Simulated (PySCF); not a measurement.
**CH6N2Si2: one change and its effect**

System: CH6N2Si2, SMILES N#C[SiH2][SiH2]N.
Method of run 1: GIAO PBE0/STO-3G NMR shielding, non-relativistic, gas phase (PySCF 2.14.0).

The geometry comes from this level: PBE0-D3(BJ)/def2-SVP. Text and figures count atoms from 1; the logs count them from 0 in places.

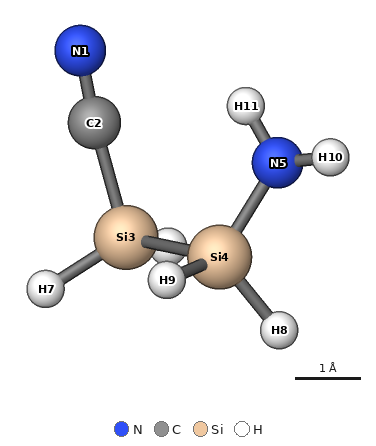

Figure 1. The input geometry (ball-and-stick view, seen at a tilt; atoms are numbered from 1 in the order of the input). Bond lengths as drawn: C–N 1.16 Å, C–Si 1.86 Å, H–N 1.01 to 1.02 Å, H–Si 1.49 to 1.50 Å, N–Si 1.73 Å and Si–Si 2.35 Å.

**The input, run 1**
```
{"job": {"kind": "nmr", "xc": "PBE0", "basis": "STO-3G", "pop": true}, "charge": 0, "multiplicity": 1}
N     -1.540047     2.552549     0.201363
C     -1.608479     1.397774     0.103738
Si    -1.518457    -0.459151    -0.043856
Si     0.751185    -0.912871     0.365659
N      1.573059     0.375610    -0.440954
H     -1.957624    -0.795194    -1.428546
H     -2.478525    -1.022786     0.948470
H      1.147399    -2.214882    -0.250288
H      0.936782    -1.044688     1.850153
H      2.578016     0.345622    -0.573875
H      1.252675     1.329158    -0.301480
```

The first line tells a small driver script what to run in PySCF; the rest is the geometry in Å.

Launched with:
```bash
OMP_NUM_THREADS=1 python <driver script> task.json out
```

Hardware: 1 CPU thread, shared host.

**Output (run 1)**
```
coarse grid: 10184 points
cycle   1  E = -721.1062925224  dE =  7.690e-02  |g| = 5.641e-01  |ddm| = 4.105e+00
cycle   2  E = -720.9368981070  dE =  1.694e-01  |g| = 9.876e-01  |ddm| = 1.706e+00
cycle   3  E = -721.1934460264  dE = -2.565e-01  |g| = 2.229e-01  |ddm| = 1.128e+00
cycle   4  E = -721.2065528036  dE = -1.311e-02  |g| = 2.027e-02  |ddm| = 2.494e-01
cycle   5  E = -721.2066760564  dE = -1.233e-04  |g| = 3.575e-03  |ddm| = 3.362e-02
cycle   6  E = -721.2066815495  dE = -5.493e-06  |g| = 6.299e-04  |ddm| = 7.735e-03
final grid: 89280 points
cycle   7  E = -721.1742243674  dE = -4.724e-06  |g| = 3.195e-03  |ddm| = 1.118e-02
cycle   8  E = -721.1742239085  dE =  4.589e-07  |g| = 3.553e-03  |ddm| = 9.024e-03
cycle   9  E = -721.1742271573  dE = -3.249e-06  |g| = 1.398e-03  |ddm| = 4.872e-03
cycle  10  E = -721.1742276516  dE = -4.943e-07  |g| = 3.939e-05  |ddm| = 1.277e-03
cycle  11  E = -721.1742276523  dE = -6.972e-10  |g| = 1.760e-05  |ddm| = 1.117e-04
converged SCF energy = -721.1742276523

GIAO shielding tensors (ppm)
atom      isotropic    diamagn.    paramagn.     s11        s22        s33       span
  0 N       29.055     322.146    -293.091   -114.828   -112.696    314.688    429.516
  1 C      132.344     268.292    -135.948     51.756     56.627    288.650    236.894
  2 Si     593.212     869.958    -276.746    570.066    590.167    619.404     49.338
  3 Si     564.922     869.496    -304.574    525.695    538.113    630.960    105.266
  4 N      338.339     313.650      24.689    292.977    306.089    415.952    122.976
  5 H       30.089      30.515      -0.426     26.570     27.240     36.457      9.888
  6 H       30.259      29.824       0.434     26.403     27.545     36.828     10.425
  7 H       30.208      30.907      -0.700     26.491     27.100     37.032     10.541
  8 H       30.055      31.422      -1.367     26.250     27.200     36.714     10.464
  9 H       34.271      31.099       3.173     24.205     30.107     48.501     24.295
 10 H       33.906      33.318       0.588     23.336     31.880     46.501     23.165
```

Run 2 used a changed input.

**The two runs side by side**

| quantity | run 1 | run 2 |
| --- | --- | --- |
| outcome | converged | converged |
| total energy (hartree) | −721.174228 | −729.636333 |
| HOMO (eV) | −3.94 | −7.26 |
| LUMO (eV) | 4.18 | −0.36 |
| dipole moment (D) | 3.35 | 3.29 |
| shielding of N1 (ppm) | 29.1 | −71.0 |
| shielding of C2 (ppm) | 132.3 | 80.6 |
| shielding of Si3 (ppm) | 593.2 | 517.4 |
| shielding of Si4 (ppm) | 564.9 | 474.6 |
| shielding of N5 (ppm) | 338.3 | 284.2 |
| shielding of H8 (ppm) | 30.2 | 27.9 |
| shielding of H9 (ppm) | 30.1 | 27.5 |
| SCF iterations | 11 | 14 |
| basis functions | 39 | 65 |
| wall time (shared host) | 2.8 s | 5.7 s |

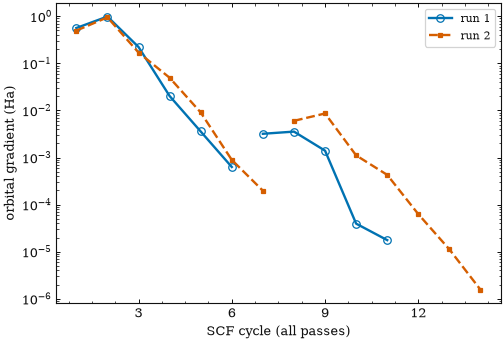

Figure 2. Convergence of the two runs: orbital gradient against the SCF cycle. A break in a curve parts two SCF passes (coarse and final grid). Run 1 takes 11 cycles in all, and run 2 takes 14.

Which change of the input explains these differences?

The change (lines with − go, lines with + come):
```diff
-"basis": "STO-3G"
+"basis": "6-31G"
```

The total energy of run 2 is 5310.1 kcal/mol lower, which measures the change of settings and not a stability. The HOMO goes from −3.94 to −7.26 eV. The LUMO goes from 4.18 to −0.36 eV. The dipole moment goes from 3.35 to 3.29 D. Of all shieldings, the largest change is that of N1, by −100.1 ppm. The SCF takes 14 iterations against 11. The basis functions go from 39 to 65.

**Output (run 2)**
```
coarse grid: 10184 points
cycle   1  E = -729.6319569583  dE =  3.228e-01  |g| = 4.966e-01  |ddm| = 3.141e+00
cycle   2  E = -729.4810263778  dE =  1.509e-01  |g| = 9.500e-01  |ddm| = 1.255e+00
cycle   3  E = -729.6878932661  dE = -2.069e-01  |g| = 1.700e-01  |ddm| = 8.149e-01
cycle   4  E = -729.6938469983  dE = -5.954e-03  |g| = 4.953e-02  |ddm| = 1.504e-01
cycle   5  E = -729.6943835256  dE = -5.365e-04  |g| = 9.066e-03  |ddm| = 5.123e-02
cycle   6  E = -729.6944102406  dE = -2.671e-05  |g| = 8.912e-04  |ddm| = 1.245e-02
cycle   7  E = -729.6944105238  dE = -2.833e-07  |g| = 1.975e-04  |ddm| = 1.893e-03
final grid: 89280 points
cycle   8  E = -729.6363245640  dE = -6.839e-06  |g| = 6.019e-03  |ddm| = 1.200e-02
cycle   9  E = -729.6363162236  dE =  8.340e-06  |g| = 8.621e-03  |ddm| = 1.346e-02
cycle  10  E = -729.6363329231  dE = -1.670e-05  |g| = 1.110e-03  |ddm| = 8.005e-03
cycle  11  E = -729.6363331789  dE = -2.558e-07  |g| = 4.278e-04  |ddm| = 9.960e-04
cycle  12  E = -729.6363332193  dE = -4.043e-08  |g| = 6.266e-05  |ddm| = 3.624e-04
cycle  13  E = -729.6363332204  dE = -1.036e-09  |g| = 1.117e-05  |ddm| = 8.524e-05
cycle  14  E = -729.6363332204  dE = -5.002e-11  |g| = 1.556e-06  |ddm| = 2.303e-05
converged SCF energy = -729.6363332204

GIAO shielding tensors (ppm)
atom      isotropic    diamagn.    paramagn.     s11        s22        s33       span
  0 N      -71.040     330.959    -401.999   -261.090   -257.750    305.720    566.810
  1 C       80.584     269.998    -189.414    -24.473    -22.639    288.862    313.335
  2 Si     517.445     881.232    -363.787    503.932    519.457    528.945     25.013
  3 Si     474.595     880.256    -405.661    431.814    451.895    540.077    108.263
  4 N      284.172     324.503     -40.331    248.799    264.890    338.827     90.028
  5 H       28.396      28.392       0.004     24.744     26.215     34.231      9.487
  6 H       28.589      28.136       0.453     24.657     26.447     34.664     10.006
  7 H       27.889      28.971      -1.082     24.226     25.576     33.865      9.639
  8 H       27.474      28.943      -1.470     23.217     25.056     34.148     10.932
  9 H       33.332      30.761       2.571     24.066     28.354     47.576     23.510
 10 H       33.073      32.780       0.293     23.357     30.352     45.509     22.152
```

Hardware used for the timed runs behind this: one thread of Arm Neoverse V1. The machines were shared with other jobs.
